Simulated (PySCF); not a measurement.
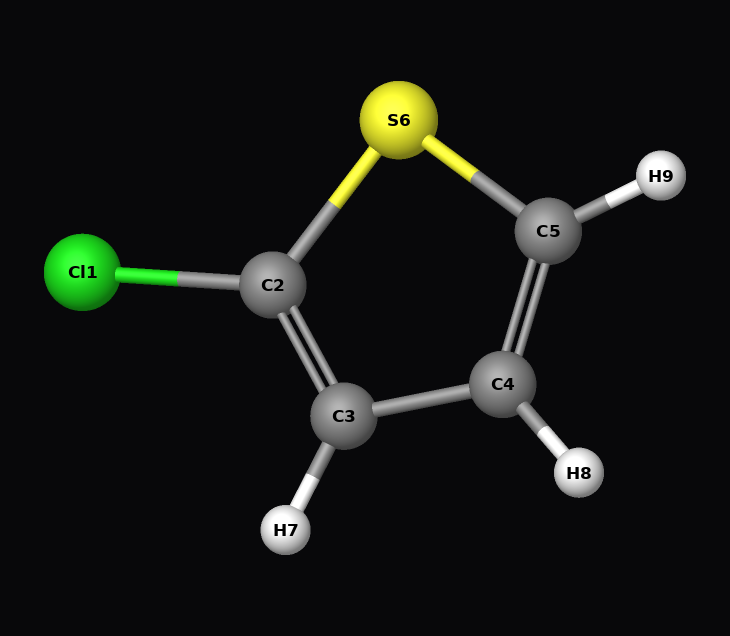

The computed structure is the end point of a GFN2-xTB optimisation. No frequency run is at hand to confirm it as a minimum. Level of theory: delta-SCF UKS SCAN, pcX-2 on the ionised atom, pcseg-1 elsewhere, spin-free X2C (PySCF 2.14.0).

Give the core-electron binding energies (to vacuum; p and d levels without spin–orbit splitting) of Cl1 1s, Cl1 2p, C2 1s, C3 1s, C4 1s, C5 1s, S6 1s, S6 2p.

```json
{"atom": "Cl1", "level": "1s", "binding energy (eV)": "2829.2"}
{"atom": "Cl1", "level": "2p", "binding energy (eV)": "207.2"}
{"atom": "C2", "level": "1s", "binding energy (eV)": "292.1"}
{"atom": "C3", "level": "1s", "binding energy (eV)": "290.5"}
{"atom": "C4", "level": "1s", "binding energy (eV)": "290.6"}
{"atom": "C5", "level": "1s", "binding energy (eV)": "290.8"}
{"atom": "S6", "level": "1s", "binding energy (eV)": "2478.2"}
{"atom": "S6", "level": "2p", "binding energy (eV)": "170.7"}
```

Cost: the PySCF run behind this (9 atoms in its input) took 37 s of wall time on one thread (processor not recorded).
